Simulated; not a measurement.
# CH3AlBNO: what the fields show

```yaml
atoms:
  - { symbol: N, position_ang: [-0.5111, 1.8847, -0.1290] }
  - { symbol: C, position_ang: [-0.1937, 0.6640, -0.0417] }
  - { symbol: B, position_ang: [1.1626, -0.0702, -0.4986] }
  - { symbol: O, position_ang: [1.0120, -1.3862, -0.1891] }
  - { symbol: Al, position_ang: [-0.6079, -1.2104, 0.4868] }
  - { symbol: H, position_ang: [-1.4442, 2.0756, 0.2436] }
  - { symbol: H, position_ang: [2.1434, 0.3846, -1.0117] }
  - { symbol: H, position_ang: [-1.4689, -2.3991, 1.0839] }
```

Geometry: PBE0-D4/def2-TZVP.

Level of theory: RKS PBE0-D4/def2-TZVPP.

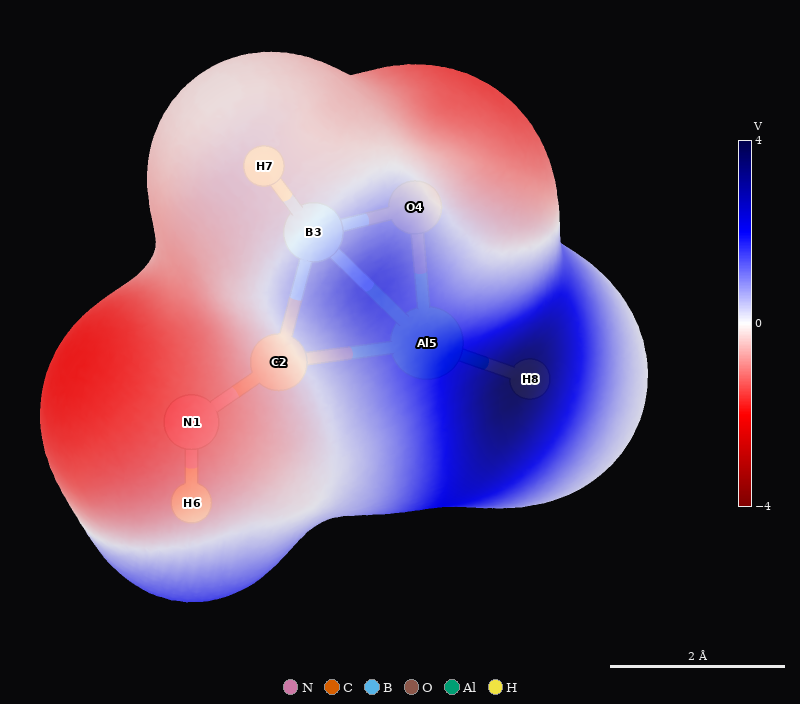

Figure 1. The electrostatic potential painted on the density surface at 0.002 e/bohr³, seen at a tilt; the colour scale runs from red (negative) to blue (positive).

Which sites attract a positive test charge, and which a negative one?

Answer. A positive charge is drawn to the negative regions and a negative charge to the positive ones. The most negative region (about −1.8 V, or −42 kcal/mol for a unit charge) lies over N1, the most positive (about +3.7 V, or +85 kcal/mol for a unit charge) over Al5. N1 is a likely acceptor of a hydrogen bond.

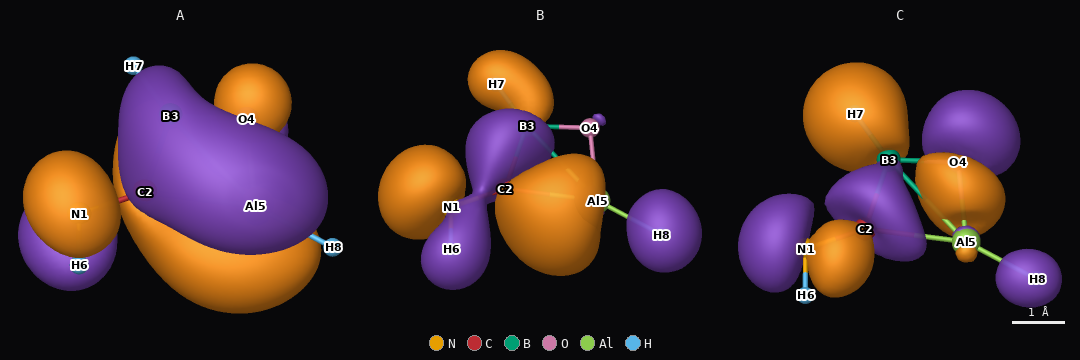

Figure 2. Three frontier orbitals at ±0.08 Å⁻³ᐟ² (orange and purple are the two phases), in no order.

Order the three orbitals by energy and name them.

Answer. C is the HOMO−1 (−8.94 eV). By Hirshfeld shares it lies mainly on O4 (about 40 %), N1 (about 15 %), B3 (about 15 %), H7 (about 10 %) and C2 (about 10 %); it is symmetric in the molecular plane (an in-plane orbital: σ, lone-pair or in-plane π type). B is the HOMO (−6.22 eV). Its weight (Hirshfeld) is mainly on N1 (about 30 %), C2 (about 25 %), Al5 (about 20 %) and B3 (about 10 %); it is symmetric in the molecular plane (an in-plane orbital: σ, lone-pair or in-plane π type). A is the LUMO (−2.20 eV). By Hirshfeld shares it lies mainly on Al5 (about 35 %), N1 (about 20 %), C2 (about 20 %), B3 (about 10 %) and O4 (about 10 %); it changes sign across the molecular plane (π type); π-bonding across C2–B3, C2–Al5 and B3–Al5; π-antibonding (a node) across N1–C2, B3–O4 and O4–Al5.

What is the HOMO–LUMO gap?

Answer. 4.02 eV between the orbital energies.

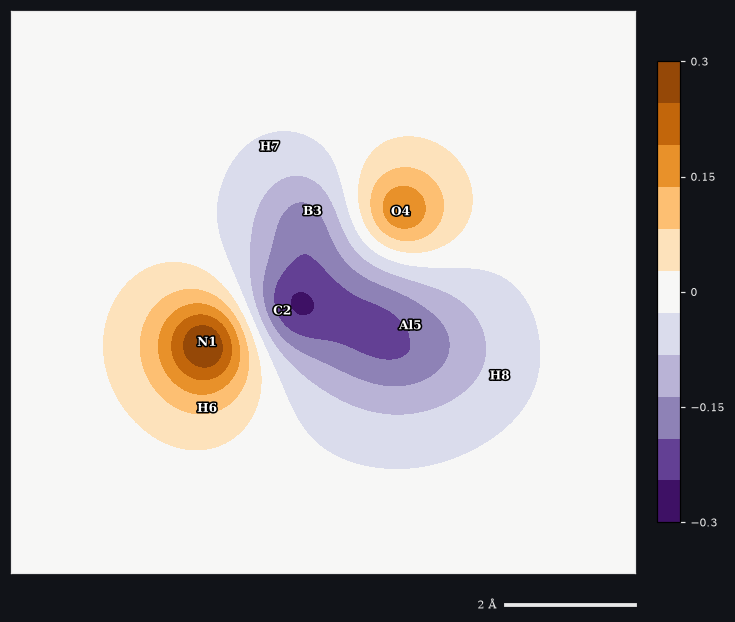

Figure 3. The LUMO on a plane 0.8 Å above the molecular plane (values in Å⁻³ᐟ²; the overall sign is arbitrary).

What is the character of this orbital?

Answer. By Hirshfeld shares it lies mainly on Al5 (about 35 %), N1 (about 20 %), C2 (about 20 %), B3 (about 10 %) and O4 (about 10 %); it changes sign across the molecular plane (π type); π-bonding across C2–B3, C2–Al5 and B3–Al5; π-antibonding (a node) across N1–C2, B3–O4 and O4–Al5. Its energy is −2.20 eV.

The PBE0-D4/def2-TZVPP single point behind this (8 atoms in its input) took 3.5 s on 2 threads of Arm Neoverse V1. Command: `dft run in.yaml --threads 2 --pin off --events-out ev --progress --plain --max-ram 4352MiB`. The host was shared, and the program was a development build.
